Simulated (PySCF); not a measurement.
# [WO(CH3)5]−: how settings move a single point

Which settings matter for [WO(CH3)5]−? Each run alters one on purpose. It is a constructed species; whether it can be made isn't addressed.

Program: PySCF 2.14.0. Level of theory: PBE, W def2-SVP with ECP60, O def2-SVP, C def2-SVP, H def2-SVP; scalar-relativistic core potentials, no spin–orbit coupling. These are calculated values, not measurements.

3 further runs of the same task are left out: 2 for a known fault of the program, 1 that didn't finish. Runs told in other sessions of the task aren't counted.

## (1) The system as given

22 atoms, charge -1, spin multiplicity 1.

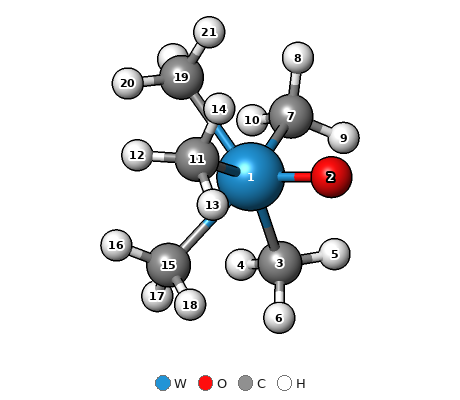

The structure; tungsten blue, oxygen red, carbon grey, hydrogen white; atoms are numbered from 1 in the order of the file.

Geometry (Å):

```
atom    x (Å)    y (Å)    z (Å)
  W1   0.1396  -0.0289   0.0805
  O2   1.6035  -0.1330   0.9943
  C3  -0.9352   1.3702   1.4626
  H4  -2.0214   1.4151   1.2218
  H5  -0.8438   1.0435   2.5207
  H6  -0.5429   2.4082   1.3856
  C7  -1.0827  -1.3754   1.3892
  H8  -0.8116  -2.4439   1.2454
  H9  -0.9483  -1.1267   2.4641
 H10  -2.1686  -1.2837   1.1617
 C11   1.4587  -0.0606  -1.7573
 H12   0.9535   0.0003  -2.7428
 H13   2.1739   0.7896  -1.6842
 H14   2.0513  -1.0031  -1.7331
 C15  -0.3798   1.7982  -1.1245
 H16  -0.4587   1.5880  -2.2135
 H17  -1.3099   2.3137  -0.7982
 H18   0.4486   2.5323  -1.0057
 C19  -0.5987  -1.7082  -1.2246
 H20  -0.6359  -1.4345  -2.3021
 H21   0.1194  -2.5545  -1.1387
 H22  -1.5947  -2.1066  -0.9302
```

Formal oxidation states: W +6. An earlier session relaxed this geometry at PBE, W def2-SVP with ECP60, O def2-SVP, C def2-SVP, H def2-SVP (singlet, point group C1).

The sound run used a (50, 194) grid (finer on f atoms), a threshold of 1e-8 and at most 55 cycles, and ended at -341.389821 Eh.

## (2) Altered run 1

The input, run.py (the lines that set the calculation):

```python
mol = gto.M(atom='''
W      0.13958    -0.02885     0.08052
O      1.60350    -0.13300     0.99431
C     -0.93523     1.37024     1.46260
H     -2.02137     1.41511     1.22178
H     -0.84378     1.04351     2.52071
H     -0.54289     2.40818     1.38557
C     -1.08269    -1.37535     1.38916
H     -0.81163    -2.44393     1.24542
H     -0.94826    -1.12673     2.46412
H     -2.16862    -1.28370     1.16170
C      1.45866    -0.06064    -1.75731
H      0.95347     0.00031    -2.74282
H      2.17388     0.78964    -1.68417
H      2.05129    -1.00311    -1.73312
C     -0.37976     1.79822    -1.12452
H     -0.45873     1.58796    -2.21348
H     -1.30989     2.31368    -0.79822
H      0.44860     2.53231    -1.00573
C     -0.59869    -1.70821    -1.22463
H     -0.63594    -1.43448    -2.30210
H      0.11942    -2.55454    -1.13875
H     -1.59466    -2.10662    -0.93021''',
    basis={'W': 'def2-SVP', 'O': 'def2-SVP', 'C': 'def2-SVP', 'H': 'def2-SVP'},
    ecp={'W': 'def2-SVP'},
    charge=-1, spin=0)
mf = dft.RKS(mol, xc='PBE')
mf.grids.atom_grid = (50, 194)
mf = mf.density_fit()  # fitting sets: W def2-universal-JKFIT, O def2-universal-JKFIT, C def2-universal-JKFIT, H def2-universal-JKFIT
mf.conv_tol = 1e-08; mf.max_cycle = 55
mf.kernel(dm0)  # dm0: smeared density
```

The run is started by

```console
$ OMP_NUM_THREADS=4 python run.py
```

What it wrote:

```text
init E= -341.301292624255
  HOMO = -0.0395572573750908  LUMO = 0.0983080036503097  gap/eV = 3.75150
cycle= 1 E= -341.387994043965  delta_E= -0.0867  |g|= 0.0794  |ddm|= 0.715
  HOMO = -0.0318907652408313  LUMO = 0.0852171940973676  gap/eV = 3.18667
cycle= 2 E= -341.372941710411  delta_E= 0.0151  |g|= 0.249  |ddm|= 0.356
  HOMO = -0.0316459405599618  LUMO = 0.0989761249710135  gap/eV = 3.55441
cycle= 3 E= -341.389297097559  delta_E= -0.0164  |g|= 0.049  |ddm|= 0.28
  HOMO = -0.0333445460231069  LUMO = 0.098065691293332  gap/eV = 3.57585
cycle= 4 E= -341.38977917022  delta_E= -0.000482  |g|= 0.0142  |ddm|= 0.0443
  HOMO = -0.0342787249495173  LUMO = 0.0969184425643306  gap/eV = 3.57006
cycle= 5 E= -341.389814258975  delta_E= -3.51e-05  |g|= 0.00503  |ddm|= 0.0192
  HOMO = -0.0340303191348165  LUMO = 0.0973281833730759  gap/eV = 3.57445
cycle= 6 E= -341.389820715302  delta_E= -6.46e-06  |g|= 0.000785  |ddm|= 0.00675
  HOMO = -0.0340496899336781  LUMO = 0.0973304124488195  gap/eV = 3.57503
cycle= 7 E= -341.389820856184  delta_E= -1.41e-07  |g|= 0.000336  |ddm|= 0.00117
  HOMO = -0.0340558423567434  LUMO = 0.0973129816048974  gap/eV = 3.57473
cycle= 8 E= -341.389820884531  delta_E= -2.83e-08  |g|= 8.91e-05  |ddm|= 0.000446
  HOMO = -0.0340522800607604  LUMO = 0.0973162039274982  gap/eV = 3.57472
cycle= 9 E= -341.389820886219  delta_E= -1.69e-09  |g|= 3.47e-05  |ddm|= 0.000118
  HOMO = -0.0340534046265001  LUMO = 0.0973179366588646  gap/eV = 3.57480
Extra cycle  E= -341.389820884485  delta_E= 1.73e-09  |g|= 8.83e-05  |ddm|= 0.000134
converged SCF energy = -341.389820884485
```

It took 12 s on 4 threads of Arm Neoverse V1, shared host.

Changed: the starting guess (smeared density). It converges in 9 cycles, at the sound run's energy within 0.001 eV, with a largest force component of 0.02 eV/Å. The result survives the change.

## (3) Altered run 2

run.py (the lines that set the calculation): that of step 2 with these lines changed.

```diff
@@ -29,3 +29,3 @@
 mf = mf.density_fit()  # fitting sets: W def2-universal-JKFIT, O def2-universal-JKFIT, C def2-universal-JKFIT, H def2-universal-JKFIT
-mf.conv_tol = 1e-08; mf.max_cycle = 55
-mf.kernel(dm0)  # dm0: smeared density
+mf.conv_tol = 0.001; mf.max_cycle = 55
+mf.kernel(dm0)  # dm0: free metal ions and neutral atoms
```

The run is started by

```console
$ OMP_NUM_THREADS=4 python run.py
```

What it wrote:

```text
init E= -348.316630254035
  HOMO = -0.0915348303922521  LUMO = -0.002316310716175  gap/eV = 2.42776
cycle= 1 E= -340.8386129512  delta_E= 7.48  |g|= 1.58  |ddm|= 5.06
  HOMO = 0.0655667227756426  LUMO = 0.166608763966785  gap/eV = 2.74949
cycle= 2 E= -339.055083693018  delta_E= 1.78  |g|= 2.76  |ddm|= 4.79
  HOMO = -0.0283955497679678  LUMO = 0.115243510403345  gap/eV = 3.90862
cycle= 3 E= -341.08016793271  delta_E= -2.03  |g|= 1.26  |ddm|= 3.78
  HOMO = -0.0359037287323325  LUMO = 0.0716175510480959  gap/eV = 2.92580
cycle= 4 E= -341.337081154951  delta_E= -0.257  |g|= 0.441  |ddm|= 1.08
  HOMO = -0.039276784942795  LUMO = 0.0958605199302092  gap/eV = 3.67727
cycle= 5 E= -341.386438240424  delta_E= -0.0494  |g|= 0.12  |ddm|= 0.561
  HOMO = -0.0329892367080726  LUMO = 0.099745121721277  gap/eV = 3.61189
cycle= 6 E= -341.388876882571  delta_E= -0.00244  |g|= 0.0615  |ddm|= 0.169
  HOMO = -0.0344405027370556  LUMO = 0.0965578298926388  gap/eV = 3.56465
cycle= 7 E= -341.389620254271  delta_E= -0.000743  |g|= 0.0291  |ddm|= 0.0776
  HOMO = -0.0325253626154182  LUMO = 0.0997699523939453  gap/eV = 3.59994
Extra cycle  E= -341.386729129371  delta_E= 0.00289  |g|= 0.12  |ddm|= 0.118
converged SCF energy = -341.386729129371
```

Run time: 10 s. Hardware: 4 threads of Arm Neoverse V1, shared host.

Changed: the SCF threshold (0.001). It converges in 7 cycles, +0.084 eV from the sound run, with a largest force component of 0.41 eV/Å. The setting is unsound, so these numbers aren't the compound's.

## (4) Altered run 3

The input, run.py (the lines that set the calculation):

```python
mol = gto.M(atom='''
W      0.15632    -0.03232     0.09018
O      1.79592    -0.14896     1.11362
C     -1.04746     1.53467     1.63812
H     -2.26394     1.58492     1.36839
H     -0.94503     1.16873     2.82320
H     -0.60803     2.69716     1.55184
C     -1.21262    -1.54039     1.55586
H     -0.90902    -2.73720     1.39487
H     -1.06205    -1.26194     2.75982
H     -2.42885    -1.43774     1.30110
C      1.63369    -0.06791    -1.96819
H      1.06788     0.00035    -3.07196
H      2.43475     0.88440    -1.88627
H      2.29745    -1.12348    -1.94110
C     -0.42534     2.01400    -1.25947
H     -0.51378     1.77852    -2.47909
H     -1.46708     2.59132    -0.89400
H      0.50243     2.83618    -1.12642
C     -0.67053    -1.91319    -1.37159
H     -0.71226    -1.60662    -2.57836
H      0.13375    -2.86109    -1.27540
H     -1.78602    -2.35941    -1.04183''',
    basis={'W': 'def2-SVP', 'O': 'def2-SVP', 'C': 'def2-SVP', 'H': 'def2-SVP'},
    ecp={'W': 'def2-SVP'},
    charge=-1, spin=0)
mf = dft.RKS(mol, xc='PBE')
mf.grids.atom_grid = (50, 194)
mf = mf.density_fit()  # fitting sets: W def2-universal-JKFIT, O def2-universal-JKFIT, C def2-universal-JKFIT, H def2-universal-JKFIT
mf.conv_tol = 1e-08; mf.max_cycle = 55
mf.kernel(dm0)  # dm0: free metal ions and neutral atoms
```

The run is started by

```console
$ OMP_NUM_THREADS=4 python run.py
```

What it wrote:

```text
init E= -347.222474782452
  HOMO = -0.0963710846079319  LUMO = -0.0487751038589493  gap/eV = 1.29515
cycle= 1 E= -339.077456427287  delta_E= 8.15  |g|= 2.84  |ddm|= 5.01
  HOMO = 0.00961740991845817  LUMO = 0.107780904217584  gap/eV = 2.67116
cycle= 2 E= -335.975025447623  delta_E=  3.1  |g|= 3.95  |ddm|= 6.22
  HOMO = 0.0559025722914376  LUMO = 0.137206241762293  gap/eV = 2.21239
cycle= 3 E= -340.285246607145  delta_E= -4.31  |g|= 1.84  |ddm|= 4.77
  HOMO = -0.0652704047222166  LUMO = -0.0330489378146481  gap/eV = 0.87679
cycle= 4 E= -339.276185360489  delta_E= 1.01  |g|= 2.55  |ddm|=    4
  HOMO = -0.08518217435455  LUMO = -0.00747732379797483  gap/eV = 2.11446
cycle= 5 E= -341.103864720786  delta_E= -1.83  |g|= 0.471  |ddm|= 2.28
  HOMO = -0.0257834564617252  LUMO = 0.0664810145368048  gap/eV = 2.51064
cycle= 6 E= -341.124429643304  delta_E= -0.0206  |g|= 0.439  |ddm|= 0.926
  HOMO = -0.0541940273385692  LUMO = 0.0376701066080197  gap/eV = 2.49975
cycle= 7 E= -341.171625859842  delta_E= -0.0472  |g|= 0.11  |ddm|= 0.492
  HOMO = -0.0526099473749301  LUMO = 0.0393081631435739  gap/eV = 2.50122
cycle= 8 E= -341.174199170712  delta_E= -0.00257  |g|= 0.0299  |ddm|= 0.113
  HOMO = -0.0531393415289825  LUMO = 0.0397998655307933  gap/eV = 2.52900
cycle= 9 E= -341.174353818494  delta_E= -0.000155  |g|= 0.0208  |ddm|= 0.0506
  HOMO = -0.053038744104715  LUMO = 0.0398668727950444  gap/eV = 2.52809
cycle= 10 E= -341.174473132215  delta_E= -0.000119  |g|= 0.00319  |ddm|= 0.023
  HOMO = -0.0529562627887049  LUMO = 0.0399912392737055  gap/eV = 2.52923
cycle= 11 E= -341.174475799763  delta_E= -2.67e-06  |g|= 0.00125  |ddm|= 0.00348
  HOMO = -0.0529861573170518  LUMO = 0.0400184375524235  gap/eV = 2.53078
cycle= 12 E= -341.174476078915  delta_E= -2.79e-07  |g|= 0.00071  |ddm|= 0.00169
  HOMO = -0.0529542370313235  LUMO = 0.0400369920862077  gap/eV = 2.53042
cycle= 13 E= -341.174476213629  delta_E= -1.35e-07  |g|= 0.000228  |ddm|= 0.000965
  HOMO = -0.0529533190489074  LUMO = 0.0400364173304323  gap/eV = 2.53038
cycle= 14 E= -341.174476229938  delta_E= -1.63e-08  |g|= 1.72e-05  |ddm|= 0.000292
  HOMO = -0.0529534779818889  LUMO = 0.0400356673287615  gap/eV = 2.53036
cycle= 15 E= -341.174476229999  delta_E= -6.14e-11  |g|= 9.83e-06  |ddm|= 2.51e-05
  HOMO = -0.0529534487633533  LUMO = 0.0400354607968085  gap/eV = 2.53036
Extra cycle  E= -341.17447622966  delta_E= 3.4e-10  |g|= 3.94e-05  |ddm|= 4.29e-05
converged SCF energy = -341.17447622966
```

Run time: 15 s. Hardware: 4 threads of Arm Neoverse V1, shared host.

Changed: the scale of all coordinates (1.12). It converges in 15 cycles, +5.860 eV from the sound run, with a largest force component of 5.64 eV/Å. The setting is unsound, so these numbers aren't the compound's.

## (5) Altered run 4

The input, run.py (the lines that set the calculation):

```python
mol = gto.M(atom='''
W      0.13958    -0.02885     0.08052
O      1.60350    -0.13300     0.99431
C     -0.93523     1.37024     1.46260
H     -2.02137     1.41511     1.22178
H     -0.84378     1.04351     2.52071
H     -0.54289     2.40818     1.38557
C     -1.08269    -1.37535     1.38916
H     -0.81163    -2.44393     1.24542
H     -0.94826    -1.12673     2.46412
H     -2.16862    -1.28370     1.16170
C      1.45866    -0.06064    -1.75731
H      0.95347     0.00031    -2.74282
H      2.17388     0.78964    -1.68417
H      2.05129    -1.00311    -1.73312
C     -0.37976     1.79822    -1.12452
H     -0.45873     1.58796    -2.21348
H     -1.30989     2.31368    -0.79822
H      0.44860     2.53231    -1.00573
C     -0.59869    -1.70821    -1.22463
H     -0.63594    -1.43448    -2.30210
H      0.11942    -2.55454    -1.13875
H     -1.59466    -2.10662    -0.93021''',
    basis={'W': 'def2-SVP', 'O': 'def2-SVP', 'C': 'def2-SVP', 'H': 'def2-SVP'},
    ecp={'W': 'def2-SVP'},
    charge=-1, spin=0)
mf = dft.RKS(mol, xc='PBE')
mf.grids.atom_grid = (50, 194)
mf = mf.density_fit()  # fitting sets: W def2-universal-JKFIT, O def2-universal-JKFIT, C def2-universal-JKFIT, H def2-universal-JKFIT
mf.conv_tol = 1e-08; mf.max_cycle = 91
mf.kernel(dm0)  # dm0: core Hamiltonian
```

The run is started by

```console
$ OMP_NUM_THREADS=4 python run.py
```

What it wrote:

```text
init E= -202.411617820892
  HOMO = 0.333674062335168  LUMO = 0.401815048735038  gap/eV = 1.85421
cycle= 1 E= -222.916692076202  delta_E= -20.5  |g|= 8.99  |ddm|= 92.8
  HOMO = -3.64407615021915  LUMO = -3.619369172897  gap/eV = 0.67231
cycle= 2 E= -131.788898747578  delta_E= 91.1  |g|= 16.3  |ddm|= 96.6
  HOMO = -1.4457857008758  LUMO = -1.38366455595613  gap/eV = 1.69040
cycle= 3 E= -241.675631551311  delta_E= -110  |g|=   16  |ddm|= 37.3
  HOMO = -0.991027233730119  LUMO = -0.988482017405052  gap/eV = 0.06926
cycle= 4 E= -277.571724045346  delta_E= -35.9  |g|= 13.1  |ddm|= 12.8
  HOMO = -0.825613954502466  LUMO = -0.81850163028344  gap/eV = 0.19354
cycle= 5 E= -284.726086637197  delta_E= -7.15  |g|= 13.3  |ddm|= 7.18
  HOMO = -0.800838289354696  LUMO = -0.776374647048549  gap/eV = 0.66569
cycle= 6 E= -288.45467587031  delta_E= -3.73  |g|= 12.5  |ddm|= 5.21
  HOMO = -0.783952659606318  LUMO = -0.768148896744209  gap/eV = 0.43004
cycle= 7 E= -289.053451984937  delta_E= -0.599  |g|= 12.3  |ddm|= 2.27
  HOMO = -0.780407498432408  LUMO = -0.757308878076644  gap/eV = 0.62855
cycle= 8 E= -290.00734227596  delta_E= -0.954  |g|= 12.3  |ddm|=  2.7
  HOMO = -0.708072359661823  LUMO = -0.698917669440357  gap/eV = 0.24911
cycle= 9 E= -296.717566303232  delta_E= -6.71  |g|= 11.5  |ddm|= 4.72
  HOMO = -0.677543168527038  LUMO = -0.652825737862955  gap/eV = 0.67260
cycle= 10 E= -298.483591218973  delta_E= -1.77  |g|= 11.1  |ddm|= 4.72
  HOMO = -0.651454824272315  LUMO = -0.626988976420915  gap/eV = 0.66575
...
cycle= 21 E= -341.367348193394  delta_E= -0.039  |g|= 0.311  |ddm|= 0.511
  HOMO = -0.0331262861096248  LUMO = 0.0983902353697772  gap/eV = 3.57875
cycle= 22 E= -341.38076514069  delta_E= -0.0134  |g|= 0.199  |ddm|= 0.397
  HOMO = -0.0330902336543311  LUMO = 0.0969603266138463  gap/eV = 3.53886
cycle= 23 E= -341.389344218365  delta_E= -0.00858  |g|= 0.0417  |ddm|= 0.198
  HOMO = -0.0347447182467398  LUMO = 0.0971889862041344  gap/eV = 3.59010
cycle= 24 E= -341.389714505705  delta_E= -0.00037  |g|= 0.0194  |ddm|= 0.0661
  HOMO = -0.0340601970073927  LUMO = 0.0972693759217336  gap/eV = 3.57366
cycle= 25 E= -341.389814693883  delta_E= -0.0001  |g|= 0.00458  |ddm|= 0.0256
  HOMO = -0.0339466280530026  LUMO = 0.0974338660708689  gap/eV = 3.57505
cycle= 26 E= -341.389819817294  delta_E= -5.12e-06  |g|= 0.00193  |ddm|= 0.00815
  HOMO = -0.0340872940974817  LUMO = 0.0972804933189444  gap/eV = 3.57470
cycle= 27 E= -341.389820731623  delta_E= -9.14e-07  |g|= 0.000715  |ddm|= 0.0031
  HOMO = -0.0340647039402075  LUMO = 0.0972966130642163  gap/eV = 3.57452
cycle= 28 E= -341.389820830422  delta_E= -9.88e-08  |g|= 0.000457  |ddm|= 0.00134
  HOMO = -0.0340518811406388  LUMO = 0.0973187690489752  gap/eV = 3.57478
cycle= 29 E= -341.389820885893  delta_E= -5.55e-08  |g|= 4.82e-05  |ddm|= 0.000534
  HOMO = -0.0340520852112922  LUMO = 0.0973167061799813  gap/eV = 3.57473
cycle= 30 E= -341.389820886039  delta_E= -1.46e-10  |g|= 4.17e-05  |ddm|= 0.000109
  HOMO = -0.0340532415366738  LUMO = 0.097316717463773  gap/eV = 3.57476
Extra cycle  E= -341.389820884469  delta_E= 1.57e-09  |g|= 8.74e-05  |ddm|= 0.000156
converged SCF energy = -341.389820884469
```

Wall time 25 s (4 threads of Arm Neoverse V1, shared host).

Changed: the starting guess (bare core Hamiltonian); the cycle limit is 91. It converges in 30 cycles, at the sound run's energy within 0.001 eV, with a largest force component of 0.02 eV/Å. The result survives the change.

## (6) Side by side

| run | changed | ending | energy change (eV) | cycles | time | usable |
| --- | --- | --- | --- | --- | --- | --- |
| 1 | the starting guess | converged | 0.000 | 9 | 12 s | yes |
| 2 | the SCF threshold | converged | +0.084 | 7 | 10 s | no |
| 3 | the scale of all coordinates | converged | +5.860 | 15 | 15 s | no |
| 4 | the starting guess | converged | 0.000 | 30 | 25 s | yes |

2 of 4 altered runs give a usable result. 2 ended normally with numbers unfit to quote.
